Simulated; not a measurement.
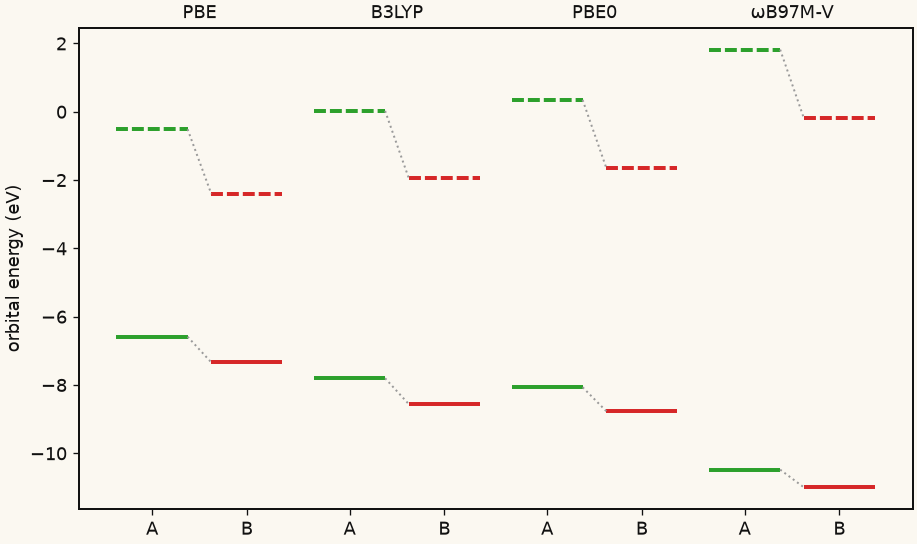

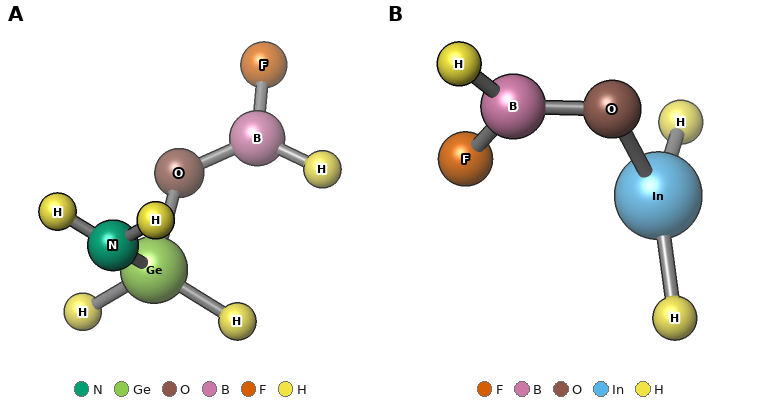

One change: A, BGeNH₅OF (SMILES [NH2][GeH2][O]BF), becomes B, InBH₃OF (SMILES FB[O][InH2]). GeNH₄ (bound through Ge) on O is replaced by InH₂. HOMO (solid) and LUMO (dashed) computed in def2-TZVPP at PBE0-D4/def2-TZVP geometries, both minima by their frequencies, gas phase. Empty levels above zero depend strongly on the basis.

What does the change do to HOMO and LUMO?

Answer. PBE: the HOMO falls by 0.75 eV, the LUMO falls by 1.89 eV, and the separation goes from 6.07 to 4.93 eV. B3LYP: the HOMO falls by 0.76 eV, the LUMO falls by 1.97 eV, and the separation goes from 7.83 to 6.61 eV. PBE0: the HOMO falls by 0.70 eV, the LUMO falls by 1.99 eV, and the separation goes from 8.41 to 7.12 eV. ωB97M-V: the HOMO falls by 0.52 eV, the LUMO falls by 2.01 eV, and the separation goes from 12.30 to 10.81 eV.

Do the functionals agree on the effect?

Answer. They agree on the direction for both levels; the HOMO shift lies between −0.76 and −0.52 eV and the LUMO shift between −2.01 and −1.89 eV, while the separations themselves differ by up to 6.2 eV between functionals.

Caveats: core potentials past krypton; spin-orbit coupling is left out, and with In it can shift these values; one conformer of each flexible molecule.
